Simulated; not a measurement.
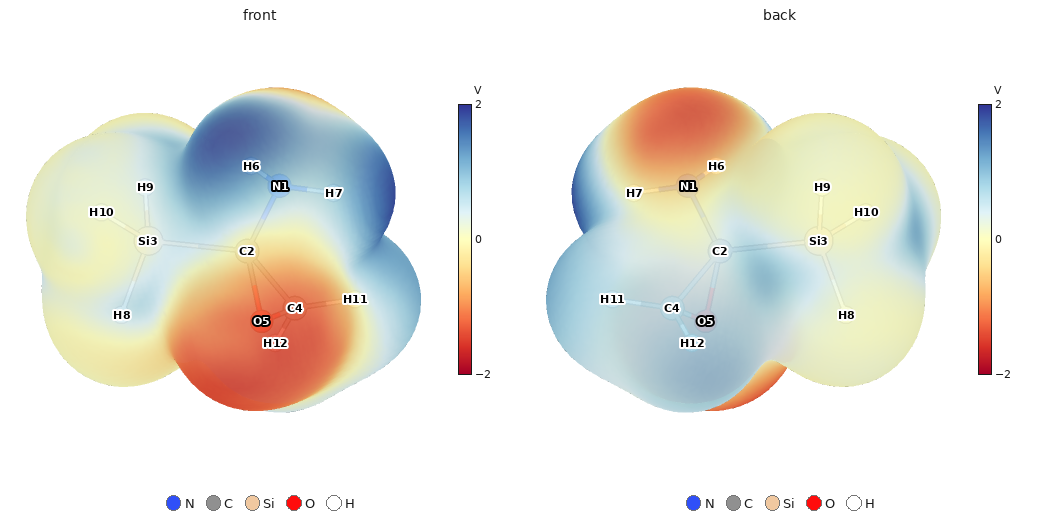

*C$_{2}$H$_{7}$NOSi (SMILES NC1([SiH3])CO1). The molecular electrostatic potential painted on the density surface at 0.002 e/bohr³, seen from the front and from behind; red is negative and blue positive.*

Geometry: PBE0-D4/def2-TZVP.

Theory: RKS PBE0-D4/def2-TZVPP.

```xyz
12

N    -1.0053    1.2024    0.2815
C    -0.2749    0.0435   -0.0503
Si    1.5932    0.2704   -0.1478
C    -0.8216   -1.2687    0.2857
O    -0.8118   -0.8505   -1.0660
H    -0.8712    1.9425   -0.3950
H    -1.9971    1.0235    0.3797
H     2.2011   -1.0119   -0.5803
H     2.1352    0.6688    1.1763
H     1.9016    1.3389   -1.1362
H    -1.8047   -1.3106    0.7540
H    -0.1676   -2.1034    0.5326
```

Where is the surface potential most negative and most positive?

The most negative region (about −1.4 V) lies over O5, the most positive (about +1.8 V) over H6 and H7. O5 is a likely acceptor of a hydrogen bond.

Timing: the PBE0-D4/def2-TZVPP single point behind this (12 atoms in its input) took 1.6 s of wall time on 4 threads of Intel Xeon 6975P-C. The command was `dft run in.yaml --threads 4 --pin off --events-out ev --progress --plain --max-ram 10444MiB`. The host was shared, and the program was a development build.
